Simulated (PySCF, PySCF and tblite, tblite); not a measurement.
# C4H5N: telling isomers apart by computed NMR, part 2 of 4

PySCF and tblite. Atoms count from 0.

## Step 10: Couplings, isomer B, conformer 1: B3LYP/pcJ-1

Job settings and geometry (Å):

```
{"job": {"xc": "B3LYP", "basis": "pcJ-1", "kind": "j"}, "charge": 0, "multiplicity": 1}
N      2.106796    -0.399348     0.320343
C      1.041824     0.063641    -0.163519
C     -0.255351    -0.306225     0.405747
C     -1.478945    -0.346384    -0.485354
C     -1.414906     0.663328     0.319106
H      2.963989    -0.092703    -0.133672
H      0.984024     0.756909    -1.019314
H     -0.182196    -0.984337     1.250059
H     -1.956452    -0.913563    -1.244378
H     -1.799900     1.563336     0.728454
```

Standard output:

```text
coarse grid: 8512 points
cycle   1  E = -209.9870012955  dE =  7.640e-01  |g| = 4.540e-01  |ddm| = 2.679e+00
cycle   2  E = -209.9237130772  dE =  6.329e-02  |g| = 7.065e-01  |ddm| = 1.337e+00
cycle   3  E = -210.0333284539  dE = -1.096e-01  |g| = 1.343e-01  |ddm| = 8.585e-01
cycle   4  E = -210.0371579359  dE = -3.829e-03  |g| = 4.451e-02  |ddm| = 1.446e-01
cycle   5  E = -210.0376077847  dE = -4.498e-04  |g| = 9.917e-03  |ddm| = 4.569e-02
cycle   6  E = -210.0376281502  dE = -2.037e-05  |g| = 2.761e-03  |ddm| = 9.727e-03
cycle   7  E = -210.0376299237  dE = -1.774e-06  |g| = 4.570e-04  |ddm| = 2.869e-03
final grid: 82688 points
cycle   8  E = -210.0780347045  dE = -7.945e-05  |g| = 4.647e-03  |ddm| = 1.496e-02
cycle   9  E = -210.0780336643  dE =  1.040e-06  |g| = 5.043e-03  |ddm| = 9.311e-03
cycle  10  E = -210.0780396006  dE = -5.936e-06  |g| = 7.693e-04  |ddm| = 5.119e-03
cycle  11  E = -210.0780396127  dE = -1.207e-08  |g| = 7.184e-04  |ddm| = 1.121e-03
cycle  12  E = -210.0780397274  dE = -1.147e-07  |g| = 8.782e-05  |ddm| = 5.924e-04
cycle  13  E = -210.0780397290  dE = -1.687e-09  |g| = 1.496e-05  |ddm| = 7.794e-05
cycle  14  E = -210.0780397291  dE = -4.343e-11  |g| = 5.036e-06  |ddm| = 1.461e-05
converged SCF energy = -210.0780397291

Indirect spin-spin couplings (Hz)
  i      j    bonds     total        FC       PSO       DSO        SD
  0 N    1 C    1     -7.896   -14.266     8.271    -0.046    -1.855
  0 N    2 C    2    -17.455   -17.816     0.337     0.014     0.010
  0 N    3 C    3     -1.397    -1.603     0.020     0.036     0.150
  0 N    4 C    3     -1.431    -1.632     0.019     0.036     0.147
  0 N    5 H    1    -53.973   -52.578    -1.124    -0.202    -0.069
  0 N    6 H    2      3.572     2.310     1.071     0.302    -0.110
  0 N    7 H    3     -0.838    -1.173     0.304    -0.013     0.044
  1 C    2 C    1     68.354    70.557    -2.456     0.253         -
  1 C    3 C    2     -1.188    -0.931    -0.250    -0.008         -
  1 C    4 C    2     -1.150    -0.899    -0.243    -0.008         -
  1 C    5 H    2     -6.721    -3.610    -2.325    -0.786         -
  1 C    6 H    1    154.929   154.509    -0.539     0.959         -
  1 C    7 H    2      9.079     9.537    -0.265    -0.192         -
  1 C    8 H    3     -1.617    -1.578     0.196    -0.235         -
  1 C    9 H    3     -1.623    -1.584     0.197    -0.235         -
  2 C    3 C    1     10.109    10.650    -0.713     0.173         -
  2 C    4 C    1     10.236    10.776    -0.713     0.173         -
  2 C    5 H    3     24.819    24.969     0.476    -0.625         -
  2 C    6 H    2     15.011    15.289    -0.096    -0.182         -
  2 C    7 H    1    180.523   179.344     0.170     1.008         -
  2 C    8 H    2      2.436     2.334     0.687    -0.584         -
  2 C    9 H    2      2.459     2.357     0.688    -0.585         -
  3 C    4 C    1     70.786    76.378    -5.730     0.137         -
  3 C    5 H    4     -1.068    -0.989     0.298    -0.378         -
  3 C    6 H    3      1.066     1.033     0.003     0.030         -
  3 C    7 H    2     -0.635    -0.539     0.280    -0.376         -
  3 C    8 H    1    244.426   244.916    -1.212     0.723         -
  3 C    9 H    2      5.432     5.586     0.815    -0.969         -
  4 C    5 H    4     -1.026    -0.947     0.299    -0.378         -
  4 C    6 H    3      1.087     1.053     0.001     0.033         -
  4 C    7 H    2     -0.595    -0.498     0.280    -0.376         -
  4 C    8 H    2      5.449     5.601     0.817    -0.970         -
  4 C    9 H    1    244.343   244.829    -1.210     0.723         -
  5 H    6 H    3     17.449    18.247     0.028    -0.825         -
  5 H    7 H    4     -0.999    -0.757     2.077    -2.319         -
  5 H    8 H    5     -0.717    -0.594     1.104    -1.226         -
  5 H    9 H    5     -0.726    -0.604     1.106    -1.228         -
  6 H    7 H    3      7.680     7.843     2.814    -2.977         -
  6 H    8 H    4      0.198     0.254     0.607    -0.663         -
  6 H    9 H    4      0.192     0.248     0.598    -0.653         -
  7 H    8 H    3     -1.579    -1.446     1.850    -1.983         -
  7 H    9 H    3     -1.596    -1.463     1.853    -1.986         -
  8 H    9 H    3      0.950     1.010     2.756    -2.816         -
```

It took 13 s on 1 thread of Arm Neoverse V1, shared host.

This run: HOMO -6.92 eV, LUMO -0.82 eV; dipole 2.39 D.

## Step 11: The ensemble, isomer B: properties at PBE0/pcSseg-1 in chloroform

Job settings and geometry (Å):

```
{"job": {"study": "conf", "smiles": "[H]/N=C/C1C=C1", "search": {"seed": 1536, "n_embed": 60, "ff_keep": 14, "window": 2.5, "nmax": 6, "temps": [250, 298.15, 350], "t_ref": 298.15, "order": 0.0005}, "level": {"nmr": {"xc": "PBE0", "basis": "pcSseg-1", "solvent": "chloroform"}, "sp": {"xc": "PBE0", "basis": "def2-TZVP", "solvent": "chloroform"}, "j": {"xc": "B3LYP", "basis": "pcJ-1"}}, "kind": "conf"}, "charge": 0, "multiplicity": 1}
N      2.106796    -0.399348     0.320343
C      1.041824     0.063641    -0.163519
C     -0.255351    -0.306225     0.405747
C     -1.478945    -0.346384    -0.485354
C     -1.414906     0.663328     0.319106
H      2.963989    -0.092703    -0.133672
H      0.984024     0.756909    -1.019314
H     -0.182196    -0.984337     1.250059
H     -1.956452    -0.913563    -1.244378
H     -1.799900     1.563336     0.728454
```

Standard output:

```text
conformer  sym    E(xTB)   E(DFT)   G(298.15 K)  weight  dipole/D
    1     Cs      0.000    0.000    0.000   1.0000    3.068

mean shielding (ppm) by class
class atoms           250 K   298.15 K      350 K
  0 N  0            -66.926    -66.926    -66.926
  1 C  1             -0.208     -0.208     -0.208
  2 C  2            159.143    159.143    159.143
  3 C  3,4           66.762     66.762     66.762
  4 H  5             21.398     21.398     21.398
  5 H  6             24.095     24.095     24.095
  6 H  7              29.46      29.46      29.46
  7 H  8,9            24.08      24.08      24.08
```

The search (ETKDG and KDG, MMFF94s, GFN2-xTB) embedded 60 structures, kept 1 distinct ones after the force field and 1 after xTB; 1 was carried on (window 2.5 kcal/mol at the search's own energies). Energies: PBE0/def2-TZVP in chloroform with D3(BJ).

The conformers at 298 K:

```
no.  group  mirror pair  ΔE xTB  ΔE DFT    ΔG  weight (%)  μ (D)  N0–C1–C2–C3 (°)      A, B, C (GHz)
  1     Cs           no    0.00    0.00  0.00       100.0   3.07             -150  20.59, 3.27, 3.15
```

Energies in kcal/mol. ΔG holds xTB vibrations and rotation, symmetry numbers and mirror pairs.

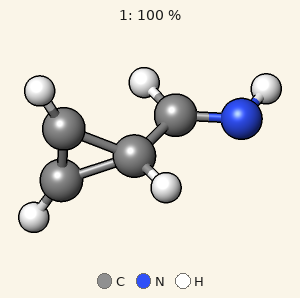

The one conformer.

Shifts against references run at the same level (¹³C TMS 187.6, ¹H TMS 31.70, ¹⁵N NH3 269.8 ppm of shielding), by class of atoms, at 298 K:

```
 atoms                               environment  average
    C1                                C=N carbon    187.8
C3, C4                                 alkene CH    120.8
    C2                three-membered-ring carbon     28.4
    H5             hydrogen on an imine nitrogen    10.30
H8, H9                  hydrogen on an alkene CH     7.62
    H6                  hydrogen on a C=N carbon     7.60
    H7  hydrogen on a three-membered-ring carbon     2.24
    N0                            imine nitrogen    336.8
```

Couplings (Hz, B3LYP/pcJ-1; one pair named for each class), from conformers that hold 100 % of the weight:

```
 pair  bonds  average
C3–H8      1    244.4
C2–H7      1    180.5
C1–H6      1    154.9
C3–C4      1     70.8
C1–C2      1     68.3
N0–H5      1    -54.0
C2–C3      1     10.2
N0–C1      1     -7.9
N0–C2      2    -17.4
C2–H6      2     15.0
C1–H7      2      9.1
C1–H5      2     -6.7
C3–H9      2      5.4
N0–H6      2      3.6
C2–H8      2      2.5
C3–H7      2     -0.6
C2–H5      3     24.8
H5–H6      3     17.4
H6–H7      3      7.7
C1–H8      3     -1.6
H7–H8      3     -1.6
N0–C3      3     -1.4
C3–H6      3      1.1
H8–H9      3      0.9
C3–H5      4     -1.1
H5–H7      4     -1.0
```

Effective distances for nuclear Overhauser effects, ⟨r⁻⁶⟩^(−1/6) over all pairs of two classes (Å): H5···H6 2.33; H7···H8 3.06; H6···H7 3.09; H6···H8 3.39; H5···H7 3.55.

## Step 12: GFN2-xTB relaxation, isomer C, conformer 1

Job settings and geometry (Å):

```
{"job": {"xc": "GFN2-xTB", "basis": "xTB", "kind": "relax"}, "charge": 0, "multiplicity": 1}
C     -1.067200     0.453600    -0.184700
C      0.137500     0.949700     0.028900
C      1.159500    -0.143200     0.202000
N      0.378500    -1.382900     0.034200
C     -0.834900    -0.982200    -0.156800
H     -2.017700     0.954500    -0.343400
H      0.388000     1.998300     0.094900
H      1.621300    -0.100100     1.192900
H      1.930100    -0.079700    -0.570400
H     -1.686200    -1.663300    -0.320200
```

Standard output:

```text
step      E/eV     max force
  0    -380.53242    1.854
  1    -380.60789    1.160
  2    -380.63923    0.580
  3    -380.65910    0.369
  4    -380.67039    0.270
  5    -380.67319    0.237
  6    -380.67639    0.148
  7    -380.67809    0.108
  8    -380.67884    0.066
  9    -380.67929    0.063
 10    -380.67943    0.032
 11    -380.67943    0.032
 12    -380.67946    0.016
 13    -380.67948    0.014
 14    -380.67949    0.012
 15    -380.67951    0.010
 16    -380.67951    0.008
 17    -380.67952    0.007
 18    -380.67952    0.005
 19    -380.67952    0.002
```

Gain 0.147 eV; displacement 0.04 Å root mean square.

## Step 13: Shieldings, isomer C, conformer 1: PBE0/pcSseg-1 in chloroform

Job settings and geometry (Å):

```
{"job": {"xc": "PBE0", "basis": "pcSseg-1", "solvent": "chloroform", "kind": "nmr", "pop": false}, "charge": 0, "multiplicity": 1}
C     -1.058262     0.449383    -0.182150
C      0.147064     0.994035     0.036631
C      1.120305    -0.128724     0.192372
N      0.352328    -1.333548     0.040566
C     -0.860748    -0.986708    -0.167304
H     -1.998590     0.942738    -0.340103
H      0.418828     2.030451     0.098482
H      1.607947    -0.132469     1.170528
H      1.913994    -0.108699    -0.558743
H     -1.633984    -1.721805    -0.312805
```

Standard output:

```text
coarse grid: 8512 points
cycle   1  E = -209.8213203109  dE =  8.201e-01  |g| = 3.108e-01  |ddm| = 2.866e+00
cycle   2  E = -209.8118608317  dE =  9.459e-03  |g| = 3.953e-01  |ddm| = 6.713e-01
cycle   3  E = -209.8456486334  dE = -3.379e-02  |g| = 8.541e-02  |ddm| = 3.374e-01
cycle   4  E = -209.8470723820  dE = -1.424e-03  |g| = 3.147e-02  |ddm| = 7.585e-02
cycle   5  E = -209.8473034102  dE = -2.310e-04  |g| = 3.359e-03  |ddm| = 2.704e-02
cycle   6  E = -209.8473054543  dE = -2.044e-06  |g| = 1.476e-03  |ddm| = 4.337e-03
final grid: 82688 points
cycle   7  E = -209.8757892564  dE = -2.169e-05  |g| = 5.952e-03  |ddm| = 2.472e-02
cycle   8  E = -209.8757875429  dE =  1.714e-06  |g| = 6.668e-03  |ddm| = 1.080e-02
cycle   9  E = -209.8757983077  dE = -1.076e-05  |g| = 9.230e-04  |ddm| = 5.495e-03
cycle  10  E = -209.8757985033  dE = -1.957e-07  |g| = 2.470e-04  |ddm| = 7.869e-04
cycle  11  E = -209.8757985161  dE = -1.273e-08  |g| = 6.224e-05  |ddm| = 1.995e-04
cycle  12  E = -209.8757985167  dE = -6.429e-10  |g| = 3.384e-05  |ddm| = 6.728e-05
cycle  13  E = -209.8757985170  dE = -2.499e-10  |g| = 5.197e-06  |ddm| = 2.478e-05
converged SCF energy = -209.8757985170

GIAO shielding tensors (ppm)
atom      isotropic    diamagn.    paramagn.     s11        s22        s33       span
  0 C       52.120     254.257    -202.138    -53.293     61.560    148.092    201.385
  1 C       21.222     255.508    -234.286    -93.363     -1.120    158.148    251.512
  2 C      112.770     249.175    -136.405     99.002    100.257    139.051     40.049
  3 N     -105.927     329.231    -435.158   -431.305   -139.037    252.563    683.868
  4 C       13.478     252.021    -238.543    -89.146     18.029    111.552    200.699
  5 H       24.685      31.584      -6.900     22.804     23.704     27.546      4.742
  6 H       23.563      31.306      -7.743     21.068     24.008     25.613      4.545
  7 H       26.850      28.566      -1.717     22.747     26.039     31.763      9.016
  8 H       26.844      28.560      -1.716     22.741     26.042     31.750      9.008
  9 H       23.287      29.890      -6.603     21.759     22.894     25.208      3.448
```

Run time: 5.6 s. Hardware: 1 thread of Arm Neoverse V1, shared host.

Key values: HOMO -7.44 eV, LUMO -0.98 eV; dipole 2.57 D.

## Step 14: Single-point energy, isomer C, conformer 1: PBE0/def2-TZVP in chloroform

Changed since step 13:

```diff
@@ -1,2 +1,2 @@
-{"job": {"xc": "PBE0", "basis": "pcSseg-1", "solvent": "chloroform", "kind": "nmr", "pop": false}, "charge": 0, "multiplicity": 1}
+{"job": {"xc": "PBE0", "basis": "def2-TZVP", "solvent": "chloroform", "kind": "sp"}, "charge": 0, "multiplicity": 1}
 C     -1.058262     0.449383    -0.182150
```

Standard output:

```text
coarse grid: 8512 points
cycle   1  E = -209.9602920958  dE =  8.096e-01  |g| = 3.346e-01  |ddm| = 2.433e+00
cycle   2  E = -209.9469035520  dE =  1.339e-02  |g| = 4.324e-01  |ddm| = 7.805e-01
cycle   3  E = -209.9880262743  dE = -4.112e-02  |g| = 9.122e-02  |ddm| = 4.430e-01
cycle   4  E = -209.9895088581  dE = -1.483e-03  |g| = 3.897e-02  |ddm| = 7.518e-02
cycle   5  E = -209.9898585643  dE = -3.497e-04  |g| = 4.071e-03  |ddm| = 2.635e-02
cycle   6  E = -209.9898619428  dE = -3.379e-06  |g| = 1.055e-03  |ddm| = 5.015e-03
final grid: 82688 points
cycle   7  E = -209.9776663934  dE = -3.956e-05  |g| = 6.106e-03  |ddm| = 4.949e-02
cycle   8  E = -209.9776644066  dE =  1.987e-06  |g| = 6.733e-03  |ddm| = 1.178e-02
cycle   9  E = -209.9776753046  dE = -1.090e-05  |g| = 9.891e-04  |ddm| = 5.909e-03
cycle  10  E = -209.9776754865  dE = -1.820e-07  |g| = 4.382e-04  |ddm| = 8.389e-04
cycle  11  E = -209.9776755279  dE = -4.139e-08  |g| = 5.945e-05  |ddm| = 2.844e-04
cycle  12  E = -209.9776755283  dE = -3.795e-10  |g| = 4.275e-05  |ddm| = 6.981e-05
cycle  13  E = -209.9776755287  dE = -4.290e-10  |g| = 3.451e-06  |ddm| = 2.530e-05
converged SCF energy = -209.9776755287
```

It took 6.2 s on 1 thread of Arm Neoverse V1, shared host.

This run: HOMO -7.39 eV, LUMO -0.99 eV; dipole 2.58 D.

## Step 15: Couplings, isomer C, conformer 1: B3LYP/pcJ-1

Changed since step 14:

```diff
@@ -1,2 +1,2 @@
-{"job": {"xc": "PBE0", "basis": "def2-TZVP", "solvent": "chloroform", "kind": "sp"}, "charge": 0, "multiplicity": 1}
+{"job": {"xc": "B3LYP", "basis": "pcJ-1", "kind": "j"}, "charge": 0, "multiplicity": 1}
 C     -1.058262     0.449383    -0.182150
```

Standard output:

```text
coarse grid: 8512 points
cycle   1  E = -210.0776379081  dE =  7.597e-01  |g| = 3.809e-01  |ddm| = 2.751e+00
cycle   2  E = -210.0435882321  dE =  3.405e-02  |g| = 5.542e-01  |ddm| = 9.111e-01
cycle   3  E = -210.1108981686  dE = -6.731e-02  |g| = 1.353e-01  |ddm| = 5.476e-01
cycle   4  E = -210.1144064952  dE = -3.508e-03  |g| = 4.979e-02  |ddm| = 1.221e-01
cycle   5  E = -210.1149796429  dE = -5.731e-04  |g| = 5.990e-03  |ddm| = 4.464e-02
cycle   6  E = -210.1149839210  dE = -4.278e-06  |g| = 3.661e-03  |ddm| = 7.043e-03
cycle   7  E = -210.1149872331  dE = -3.312e-06  |g| = 6.324e-04  |ddm| = 3.089e-03
final grid: 82688 points
cycle   8  E = -210.1555988516  dE = -7.868e-05  |g| = 5.153e-03  |ddm| = 1.479e-02
cycle   9  E = -210.1555955148  dE =  3.337e-06  |g| = 6.324e-03  |ddm| = 9.378e-03
cycle  10  E = -210.1556049485  dE = -9.434e-06  |g| = 1.230e-03  |ddm| = 5.344e-03
cycle  11  E = -210.1556051783  dE = -2.298e-07  |g| = 7.601e-04  |ddm| = 1.413e-03
cycle  12  E = -210.1556053099  dE = -1.316e-07  |g| = 1.039e-04  |ddm| = 5.587e-04
cycle  13  E = -210.1556053121  dE = -2.164e-09  |g| = 4.092e-05  |ddm| = 1.149e-04
cycle  14  E = -210.1556053124  dE = -3.790e-10  |g| = 6.185e-06  |ddm| = 2.975e-05
converged SCF energy = -210.1556053124

Indirect spin-spin couplings (Hz)
  i      j    bonds     total        FC       PSO       DSO        SD
  0 C    1 C    1     74.476    83.352    -9.081     0.204         -
  0 C    2 C    2      9.457     9.726    -0.260    -0.008         -
  0 C    3 N    2      3.276     2.461    -0.015     0.024     0.807
  0 C    4 C    1     48.175    51.275    -3.343     0.243         -
  0 C    5 H    1    174.996   174.024     0.152     0.821         -
  0 C    6 H    2      5.641     7.099    -0.900    -0.558         -
  0 C    7 H    3      2.316     2.543     0.212    -0.439         -
  0 C    8 H    3      2.330     2.557     0.214    -0.440         -
  0 C    9 H    2     16.802    17.283    -0.098    -0.383         -
  1 C    2 C    1     36.541    38.757    -2.446     0.230         -
  1 C    3 N    2     -0.144    -0.613     1.956     0.013    -1.500
  1 C    4 C    2      7.516     7.920    -0.399    -0.005         -
  1 C    5 H    2      4.492     5.975    -0.920    -0.563         -
  1 C    6 H    1    176.349   175.711    -0.155     0.794         -
  1 C    7 H    2     -1.730    -1.557    -0.005    -0.168         -
  1 C    8 H    2     -1.690    -1.516    -0.006    -0.169         -
  1 C    9 H    3      4.556     4.905     0.276    -0.625         -
  2 C    3 N    1      5.705     4.636     1.684    -0.088    -0.527
  2 C    4 C    2     -0.139     0.310    -0.423    -0.026         -
  2 C    5 H    3     10.194    10.283     0.493    -0.582         -
  2 C    6 H    2      9.949    10.278    -0.003    -0.327         -
  2 C    7 H    1    142.895   141.401     0.551     0.944         -
  2 C    8 H    1    143.038   141.545     0.549     0.943         -
  2 C    9 H    3     16.593    16.717     0.541    -0.665         -
  3 N    4 C    1     -3.089    -9.237     8.312    -0.072    -2.092
  3 N    5 H    3     -1.064    -1.255    -0.138     0.268     0.061
  3 N    6 H    3      0.509     0.088     0.183     0.245    -0.006
  3 N    7 H    2     -1.212    -1.252     0.039     0.061    -0.060
  3 N    8 H    2     -1.234    -1.276     0.041     0.061    -0.060
  3 N    9 H    2    -12.090   -13.455     1.237     0.213    -0.084
  4 C    5 H    2      8.731     9.282    -0.207    -0.343         -
  4 C    6 H    3     11.459    11.743     0.313    -0.597         -
  4 C    7 H    3      6.293     6.589     0.205    -0.501         -
  4 C    8 H    3      6.309     6.604     0.207    -0.502         -
  4 C    9 H    1    186.575   185.967    -0.322     0.929         -
  5 H    6 H    3      5.652     5.981     0.991    -1.319         -
  5 H    7 H    4     -1.911    -1.733     1.878    -2.055         -
  5 H    8 H    4     -1.901    -1.724     1.880    -2.057         -
  5 H    9 H    3      0.650     0.766     0.833    -0.948         -
  6 H    7 H    3      0.719     0.834     0.936    -1.051         -
  6 H    8 H    3      0.720     0.835     0.935    -1.050         -
  6 H    9 H    4      0.251     0.461     2.074    -2.285         -
  7 H    8 H    2    -28.527   -28.621     2.286    -2.193         -
  7 H    9 H    4     -3.354    -3.170     2.004    -2.189         -
  8 H    9 H    4     -3.341    -3.156     2.006    -2.190         -
```

It took 14 s on 1 thread of Arm Neoverse V1, shared host.

Key values: HOMO -7.16 eV, LUMO -1.21 eV; dipole 2.09 D.

(Part 2 of 4 ends here.)
